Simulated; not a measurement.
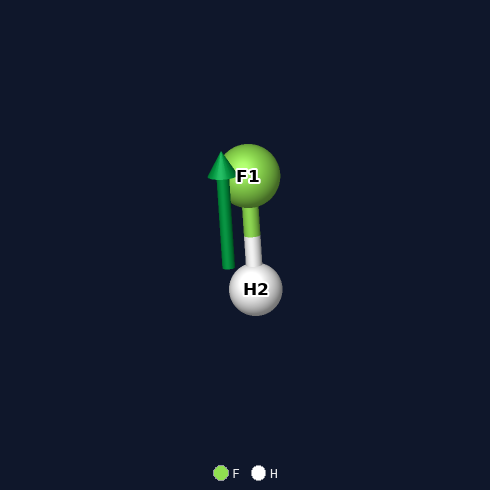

The arrows show one normal mode. Harmonic vibrations computed with RKS PBE0-D4/def2-TZVP at a stationary point of the same level.

### What kind of motion is it?

Mostly F–H stretching.

### At what wavenumber does it lie?

4153 cm⁻¹; it is mode 1 of 1 counted from the lowest.

Timing: the PBE0-D4/def2-TZVP vibrational analysis behind this (2 atoms in its input) took 0.75 s (wall time) on 4 threads of Arm Neoverse V2. The host was shared, so the time is rough. The program was a development build.
